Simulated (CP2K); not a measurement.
**CH2F4GeO (SMILES [F][GeH2][O]C(F)(F)F), step by step**

Aim: a structure relaxation (singlet CH2F4GeO, PM6), then energy and gradient (triplet CH2F4GeO, PM6), then a structure relaxation (triplet CH2F4GeO, PM6), then energy and gradient (singlet CH2F4GeO, PM6) of CH2F4GeO. 

Program for the calculation: CP2K 2026.2.

6 further runs of the same task are left out: 2 that didn't finish, 4 set aside as unsound or not needed.

## (1) The structure to begin with

CH2F4GeO: 9 atoms, total charge 0, spin state singlet. SMILES: `[F][GeH2][O]C(F)(F)F`. Geometry: a rough force-field guess. This is one conformer, not always the lowest. The run starts from this shape.

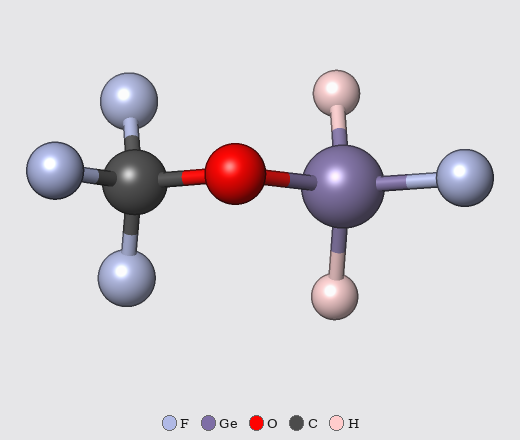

Viewed from a chosen angle; fluorine light blue, germanium purple, oxygen red, carbon dark grey, hydrogen pink.

## (2) A structure relaxation at PM6 (run 1)

Contents of molecule.xyz:

```xyz
9

F     -1.665900    -2.390100    -0.115300
Ge    -0.339600    -1.267500    -0.004900
O     -0.940200     0.445600    -0.130900
C      0.271400     1.322800    -0.022000
F      0.841800     1.155700     1.183100
F      1.091900     1.113800    -1.056600
F     -0.233300     2.614800    -0.103000
H      0.689100    -1.556800    -1.166300
H      0.373200    -1.484600     1.398600
```

Contents of qs.inp:

```
&FORCE_EVAL
  METHOD QUICKSTEP
  &DFT
    &QS
      METHOD PM6
      EPS_DEFAULT 1.0E-10
      &SE
        &COULOMB
          CUTOFF [angstrom] 50
          RC_RANGE [angstrom] 0
        &END COULOMB
        &EXCHANGE
          CUTOFF [angstrom] 50
          RC_RANGE [angstrom] 0
        &END EXCHANGE
      &END SE
    &END QS
    &POISSON
      PERIODIC NONE
      POISSON_SOLVER ANALYTIC
    &END POISSON
    &SCF
      SCF_GUESS ATOMIC
      EPS_SCF 1.0E-07
      MAX_SCF 100
      &DIAGONALIZATION
        ALGORITHM STANDARD
      &END DIAGONALIZATION
      &MIXING
        METHOD DIRECT_P_MIXING
        ALPHA 0.4
      &END MIXING
    &END SCF
    &PRINT
      &MOMENTS
        PERIODIC F
        REFERENCE COM
        MAX_MOMENT 1
      &END MOMENTS
      &MULLIKEN OFF
      &END MULLIKEN
      &HIRSHFELD OFF
      &END HIRSHFELD
    &END PRINT
  &END DFT
  &SUBSYS
    &CELL
      ABC 12.8 15 12.6
      PERIODIC NONE
    &END CELL
    &TOPOLOGY
      COORD_FILE_NAME molecule.xyz
      COORD_FILE_FORMAT XYZ
      &CENTER_COORDINATES
      &END CENTER_COORDINATES
    &END TOPOLOGY
  &END SUBSYS
&END FORCE_EVAL
&MOTION
  &GEO_OPT
    OPTIMIZER BFGS
    MAX_ITER 100
    MAX_FORCE 4.5E-04
    RMS_FORCE 3.0E-04
  &END GEO_OPT
  &PRINT
    &TRAJECTORY
      &EACH
        GEO_OPT 1
      &END EACH
    &END TRAJECTORY
    &FORCES ON
      &EACH
        GEO_OPT 1
      &END EACH
    &END FORCES
    &RESTART OFF
    &END RESTART
    &RESTART_HISTORY OFF
    &END RESTART_HISTORY
  &END PRINT
&END MOTION
&GLOBAL
  PROJECT qs
  RUN_TYPE GEO_OPT
  PRINT_LEVEL LOW
&END GLOBAL
```

Launch:

```sh
$ OMP_NUM_THREADS=1 cp2k.psmp -i qs.inp -o qs.out
```

The log of the run:

```text
CP2K| version string:                                       CP2K version 2026.2
 CP2K| Input file name                                                    qs.inp

 GLOBAL| Basis set file name                                           BASIS_SET
 GLOBAL| Potential file name                                           POTENTIAL
 GLOBAL| Coordinate file name                                       molecule.xyz
 GLOBAL| Method name                                                        CP2K
 GLOBAL| Project name                                                         qs
 GLOBAL| Run type                                                        GEO_OPT
 GLOBAL| FFT library                                                       FFTW3
 GLOBAL| Diagonalization library                                       ScaLAPACK
 GLOBAL| Global print level                                                  LOW
 GLOBAL| Total number of message passing processes                             1
 GLOBAL| Number of threads for this process                                    1
 GLOBAL| CPU model name                                 Intel(R) Xeon(R) 6975P-C

 GENERATE|  Preliminary Number of Bonds generated:                             0
 GENERATE|  Achieved consistency in connectivity generation.

                                   2008 - 2015

 SEMIEMPIRICAL|                             Coulomb Integral cutoff/taper values
 SEMIEMPIRICAL| Cutoff [a.u.]                                             94.486
 SEMIEMPIRICAL| Taper  [a.u.]                                             94.486
 SEMIEMPIRICAL| Range  [a.u.]                                              0.000

 SEMIEMPIRICAL|                            Exchange Integral cutoff/taper values
 SEMIEMPIRICAL| Cutoff [a.u.]                                             94.486
 SEMIEMPIRICAL| Taper  [a.u.]                                             94.486
 SEMIEMPIRICAL| Range  [a.u.]                                              0.000

 TOTAL NUMBERS AND MAXIMUM NUMBERS

  Total number of            - Atomic kinds:                                   5
                             - Atoms:                                          9
                             - Shell sets:                                    16
                             - Shells:                                        16
                             - Primitive Cartesian functions:                 96
                             - Cartesian basis functions:                     30
                             - Spherical basis functions:                     30

  Maximum angular momentum of the orbital basis functions:                     1

 SCF PARAMETERS         Density guess:                                    ATOMIC
                        --------------------------------------------------------
                        max_scf:                                             100
                        max_scf_history:                                       0
                        max_diis:                                              4
                        --------------------------------------------------------
                        eps_scf:                                        1.00E-07
                        eps_scf_history:                                0.00E+00
                        eps_diis:                                       1.00E-01
                        eps_eigval:                                     1.00E-05
                        --------------------------------------------------------
                        level_shift [a.u.]:                             0.000000
                        --------------------------------------------------------
                        Mixing method:                           DIRECT_P_MIXING
                        --------------------------------------------------------
                        No outer SCF

 BFGS| Use rational function optimization for step estimation:                NO
 BFGS| Use model Hessian for initial guess:                                  YES
 BFGS| Restart Hessian:                                                       NO
 BFGS| Trust radius:                                                       0.472

 *******************************************************************************
 ***                     STARTING GEOMETRY OPTIMIZATION                      ***
 ***                                   BFGS                                  ***
 *******************************************************************************

 Extrapolation method: initial_guess

 Number of electrons:                                                         44
 Number of occupied orbitals:                                                 22
 Number of molecular orbitals:                                                22

 Number of orbital functions:                                                 30
 Number of independent orbital functions:                                     30

 SCF WAVEFUNCTION OPTIMIZATION

[... 42 lines left out ...]
 SE_DIPOLE| Derivative [a.u.]       0.00000000       0.00000000       0.00000000
[... 60 lines left out ...]
 SE_DIPOLE| Derivative [a.u.]       0.00000000       0.00000000       0.00000000
[... 29 lines left out ...]
 OPT| RMS gradient is converged                                               NO
[... 58 lines left out ...]
 OPT| Total energy [hartree]                                      -88.4886365693
[... 41 lines left out ...]
  Step     Update method      Time    Convergence         Total energy    Change
[... 51 lines left out ...]
 OPT| Convergence limit for maximum step size                       0.0030000000
[... 52 lines left out ...]
  *** SCF run converged in    18 steps ***
[... 32 lines left out ...]
 OPT| Maximum step size is converged                                          NO
[... 58 lines left out ...]
  Total energy [eV]:                                        -2408.03353095748389
[... 28 lines left out ...]
 OPT| Convergence limit for RMS step size                           0.0015000000
[... 56 lines left out ...]
  Heat of formation [kcal/mol]:                              -282.73596669285047
[... 26 lines left out ...]
 OPT| RMS step size is converged                                              NO
[... 54 lines left out ...]
 SE_DIPOLE| Dipole type                                             non-periodic
[... 27 lines left out ...]
 OPT| Convergence limit for maximum gradient                        0.0004500000
[... 53 lines left out ...]
 SE_DIPOLE| Moment [a.u.]          -1.27368132       1.37657498      -0.20233988
[... 27 lines left out ...]
 OPT| Maximum gradient is converged                                           NO
[... 54 lines left out ...]
 SE_DIPOLE| Moment [Debye]         -3.25507209       3.52574509      -0.51492343
[... 29 lines left out ...]
 OPT| Convergence limit for RMS gradient                            0.0003000000
[... 54 lines left out ...]
 SE_DIPOLE| Derivative [a.u.]       0.00000000       0.00000000       0.00000000
[... 29 lines left out ...]
 OPT| RMS gradient is converged                                               NO
[... 59 lines left out ...]
 OPT| Total energy [hartree]                                      -88.4966721867
[... 41 lines left out ...]
  Step     Update method      Time    Convergence         Total energy    Change
[... 46 lines left out ...]
 OPT| Convergence limit for maximum step size                       0.0030000000
[... 45 lines left out ...]
  *** SCF run converged in    11 steps ***
[... 32 lines left out ...]
 OPT| Maximum step size is converged                                          NO
[... 54 lines left out ...]
  Total energy [eV]:                                        -2408.11989986915432
[... 28 lines left out ...]
 OPT| Convergence limit for RMS step size                           0.0015000000
[... 55 lines left out ...]
  Heat of formation [kcal/mol]:                              -284.21747585352790
[... 26 lines left out ...]
 OPT| RMS step size is converged                                              NO
[... 53 lines left out ...]
 SE_DIPOLE| Dipole type                                             non-periodic
[... 27 lines left out ...]
 OPT| Convergence limit for maximum gradient                        0.0004500000
[... 52 lines left out ...]
 SE_DIPOLE| Moment [a.u.]          -1.26589329       1.49611654      -0.20504878
[... 27 lines left out ...]
 OPT| Maximum gradient is converged                                          YES
[... 50 lines left out ...]
 SE_DIPOLE| Moment [Debye]         -3.21758352       3.80080422      -0.52067513
[... 29 lines left out ...]
 OPT| Convergence limit for RMS gradient                            0.0003000000
[... 46 lines left out ...]
 SE_DIPOLE| Derivative [a.u.]       0.00000000       0.00000000       0.00000000
[... 29 lines left out ...]
 OPT| RMS gradient is converged                                              YES
[... 52 lines left out ...]
 OPT| Total energy [hartree]                                      -88.4967953858
[... 41 lines left out ...]
  Step     Update method      Time    Convergence         Total energy    Change
[... 44 lines left out ...]
 OPT| Convergence limit for maximum step size                       0.0030000000
[... 42 lines left out ...]
  *** SCF run converged in     8 steps ***
[... 6 lines left out ...]
  Total energy [eV]:                                        -2408.12028094019070

  Atomic reference energy [eV]:                              2395.79525390490153
  Heat of formation [kcal/mol]:                              -284.22189799558612

 SE_DIPOLE| Dipole type                                             non-periodic
 SE_DIPOLE| Moment [a.u.]          -1.26964714       1.48769348      -0.20435470
 SE_DIPOLE| Moment [Debye]         -3.22712084       3.78133930      -0.51941779
 SE_DIPOLE| Derivative [a.u.]       0.00000000       0.00000000       0.00000000

 ENERGY| Total FORCE_EVAL ( QS ) energy [hartree]            -88.496795812903230

 OPT| **************************************************************************
 OPT| Step number                                                             22
 OPT| Optimization method                                                   BFGS
 OPT| Total energy [hartree]                                      -88.4967958129
 OPT| Effective energy change [hartree]                            -0.0000001240
 OPT| Predicted energy change [hartree]                            -0.0000000911
 OPT| Scaling factor                                                0.0000000000
 OPT| Step size                                                     0.0019894908
 OPT| Trust radius                                                  0.4724315332
 OPT| Decrease in energy                                                     YES
 OPT| Used time [s]                                                        0.012
 OPT|
 OPT| Maximum step size                                             0.0019894908
 OPT| Convergence limit for maximum step size                       0.0030000000
 OPT| Maximum step size is converged                                         YES
 OPT|
 OPT| RMS step size                                                 0.0007262383
 OPT| Convergence limit for RMS step size                           0.0015000000
 OPT| RMS step size is converged                                             YES
 OPT|
 OPT| Maximum gradient                                              0.0000665139
 OPT| Convergence limit for maximum gradient                        0.0004500000
 OPT| Maximum gradient is converged                                          YES
 OPT|
 OPT| RMS gradient                                                  0.0000238288
 OPT| Convergence limit for RMS gradient                            0.0003000000
 OPT| RMS gradient is converged                                              YES
 OPT| **************************************************************************
 OPT| Estimated peak process memory after this step [MiB]                    189

 *******************************************************************************
 ***                    GEOMETRY OPTIMIZATION COMPLETED                      ***
 *******************************************************************************

 write_final_structure: Optimization converged, writing XYZ file gladly:
  qs-FINAL-1_22.xyz

 write_final_structure: Optimization converged, writing CIF file gladly:
  qs-FINAL-1_22.cif

 write_final_structure: Done!

                    Reevaluating energy at the minimum

 Extrapolation method: ASPC

 Number of electrons:                                                         44
 Number of occupied orbitals:                                                 22
 Number of molecular orbitals:                                                22

 Number of orbital functions:                                                 30
 Number of independent orbital functions:                                     30

 SCF WAVEFUNCTION OPTIMIZATION

  Step     Update method      Time    Convergence         Total energy    Change
  ------------------------------------------------------------------------------
     1 P_Mix/Diag. 0.40E+00    0.0     0.00009361       -88.4967957162 -8.85E+01
     2 P_Mix/Diag. 0.40E+00    0.0     0.00006831       -88.4967957425 -2.63E-08
     3 DIIS/Diag.  0.11E-04    0.0     0.00010077       -88.4967957629 -2.04E-08
     4 DIIS/Diag.  0.80E-05    0.0     0.00001220       -88.4967958118 -4.89E-08
     5 DIIS/Diag.  0.11E-04    0.0     0.00003496       -88.4967958107  1.06E-09
     6 DIIS/Diag.  0.25E-05    0.0     0.00001184       -88.4967958128 -2.10E-09
     7 DIIS/Diag.  0.61E-06    0.0     0.00000196       -88.4967958129 -9.13E-11
     8 DIIS/Diag.  0.97E-07    0.0     0.00000021       -88.4967958129 -6.01E-12
     9 DIIS/Diag.  0.49E-07    0.0     0.00000003       -88.4967958129 -2.13E-13

  *** SCF run converged in     9 steps ***

  Core-core repulsion energy [eV]:                           4345.89169317526557
  Core Hamiltonian energy [eV]:                             -4048.80867006601193
  Two-electron integral energy [eV]:                        -5410.40660809889960
  Electronic energy [eV]:                                   -6754.01197411546127

  Total energy [eV]:                                        -2408.12028094019615

  Atomic reference energy [eV]:                              2395.79525390490153
  Heat of formation [kcal/mol]:                              -284.22189799571095

 SE_DIPOLE| Dipole type                                             non-periodic
 SE_DIPOLE| Moment [a.u.]          -1.26964709       1.48769306      -0.20435429
 SE_DIPOLE| Moment [Debye]         -3.22712070       3.78133822      -0.51941674
 SE_DIPOLE| Derivative [a.u.]       0.00000000       0.00000000       0.00000000

 ENERGY| Total FORCE_EVAL ( QS ) energy [hartree]            -88.496795812903315

 MEMORY| Estimated peak process memory [MiB]                                 189

 -------------------------------------------------------------------------------
 -                                                                             -
 -                                T I M I N G                                  -
 -                                                                             -
 -------------------------------------------------------------------------------
 SUBROUTINE                       CALLS  ASD         SELF TIME        TOTAL TIME
                                MAXIMUM       AVERAGE  MAXIMUM  AVERAGE  MAXIMUM
 CP2K                                 1  1.0    0.003    0.003    0.504    0.504
 cp_geo_opt                           1  2.0    0.000    0.000    0.496    0.496
 geoopt_bfgs                          1  3.0    0.003    0.003    0.496    0.496
 cp_eval_at                          24  4.0    0.003    0.003    0.476    0.476
 qs_forces                           23  5.0    0.002    0.002    0.462    0.462
 qs_energies                         24  6.0    0.001    0.001    0.438    0.438
 scf_env_do_scf                      24  7.0    0.001    0.001    0.400    0.400
 scf_env_do_scf_inner_loop          332  8.0    0.014    0.014    0.399    0.399
 qs_scf_new_mos                     332  9.0    0.003    0.003    0.281    0.281
 calculate_dm_sparse                355 10.0    0.001    0.001    0.140    0.140
 cp_dbcsr_plus_fm_fm_t              355 11.0    0.002    0.002    0.139    0.139
 dbcsr_multiply_generic             355 12.0    0.008    0.008    0.109    0.109
 rebuild_ks_matrix                  355  9.8    0.000    0.000    0.096    0.096
 build_se_fock_matrix               355 10.8    0.002    0.002    0.095    0.095
 qs_ks_update_qs_env                332  9.0    0.001    0.001    0.084    0.084
 -------------------------------------------------------------------------------

 -------------------------------------------------------------------------------
```

It took 1.4 s on 1 thread of Intel Xeon 6975P-C (Granite Rapids), shared host; peak memory 0.19 GiB.

The path in brief:

| step | energy from the first frame kept (eV) | largest force (eV/Å) |
| --- | --- | --- |
| 1 | 0.0000 | 3.2877 |
| 2 | -0.2062 | 1.4698 |
| 3 | -0.2813 | 0.3670 |
| 4 | -0.3124 | 0.2829 |
| 5 | -0.3415 | 0.5465 |
| 6 | -0.3638 | 0.5608 |
| 7 | -0.3974 | 0.4147 |
| 8 | -0.4140 | 0.1792 |
| 9 | -0.4198 | 0.3158 |
| 10 | -0.4228 | 0.1612 |
| 11 | -0.4249 | 0.1889 |
| 12 | -0.4264 | 0.1241 |
| 13 | -0.4272 | 0.1064 |
| 14 | -0.4279 | 0.0447 |
| 15 | -0.4281 | 0.0286 |
| 16 | -0.4281 | 0.0234 |
| 17 | -0.4282 | 0.0200 |
| 18 | -0.4282 | 0.0154 |
| 19 | -0.4282 | 0.0145 |
| 20 | -0.4282 | 0.0159 |
| 21 | -0.4283 | 0.0080 |
| 22 | -0.4283 | 0.0038 |
| 23 | -0.4283 | 0.0038 |

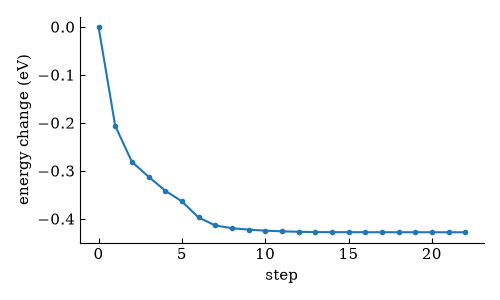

Energy along the run.

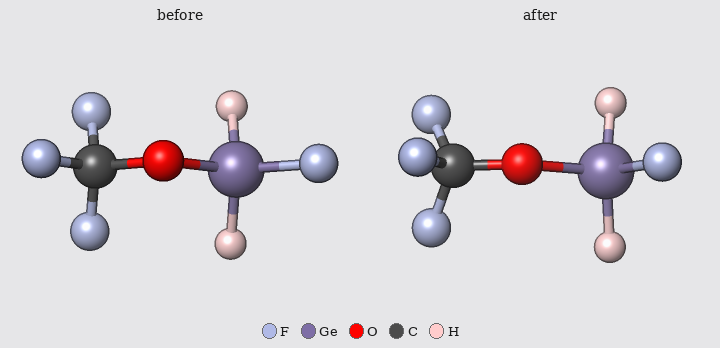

Before and after, at one scale.

After the run. Bond lengths: F1–Ge2 1.746 Å, Ge2–O3 1.817 Å, O3–C4 1.305 Å, C4–F5 1.338 Å, C4–F6 1.337 Å, C4–F7 1.325 Å, Ge2–H8 1.488 Å, Ge2–H9 1.488 Å. Some angles: F1–Ge2–O3 96.4°, Ge2–O3–C4 140.9°, O3–C4–F5 112.0°, O3–C4–F6 112.0°, O3–C4–F7 111.3°, F5–C4–F6 106.0°, F5–C4–F7 107.6°, F6–C4–F7 107.6°, F1–Ge2–H8 107.2°, F1–Ge2–H9 107.2°.

[end of part 1 of 3]
